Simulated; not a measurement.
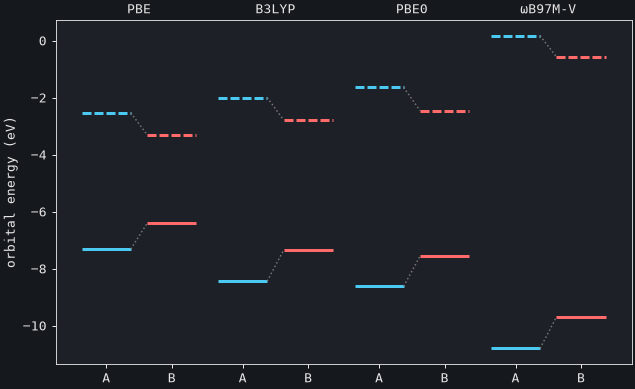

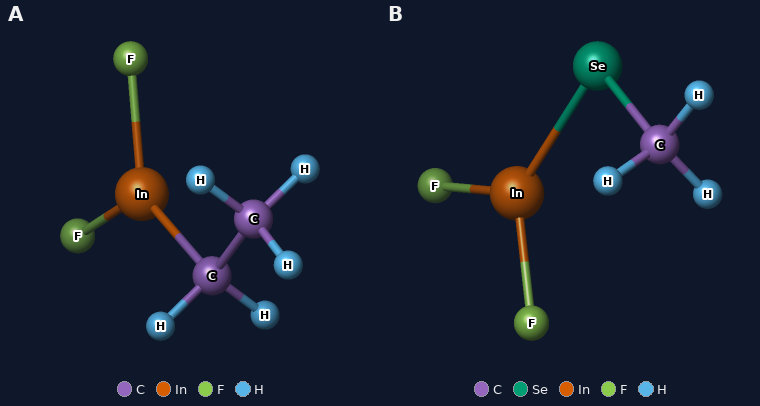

One change: A, C₂H₅F₂In (SMILES C[CH2][In]([F])[F]), becomes B, CH₃F₂InSe (SMILES C[Se][In]([F])[F]). C₂H₅ on In is replaced by CH₃Se (bound through Se). HOMO (solid) and LUMO (dashed) computed in def2-TZVPP at PBE0-D4/def2-TZVP geometries, both minima by their frequencies, gas phase. Empty levels above zero depend strongly on the basis.

> What does the change do to HOMO and LUMO?

PBE: the HOMO rises by 0.91 eV, the LUMO falls by 0.77 eV, and the separation goes from 4.78 to 3.10 eV. B3LYP: the HOMO rises by 1.09 eV, the LUMO falls by 0.79 eV, and the separation goes from 6.44 to 4.57 eV. PBE0: the HOMO rises by 1.06 eV, the LUMO falls by 0.81 eV, and the separation goes from 6.98 to 5.11 eV. ωB97M-V: the HOMO rises by 1.10 eV, the LUMO falls by 0.74 eV, and the separation goes from 10.97 to 9.13 eV.

> Do the functionals agree on the effect?

They agree on the direction for both levels; the HOMO shift lies between 0.91 and 1.10 eV and the LUMO shift between −0.81 and −0.74 eV, while the separations themselves differ by up to 6.2 eV between functionals.

Caveats: core potentials past krypton; spin-orbit coupling is left out, and with In it can shift these values; one conformer of each flexible molecule.
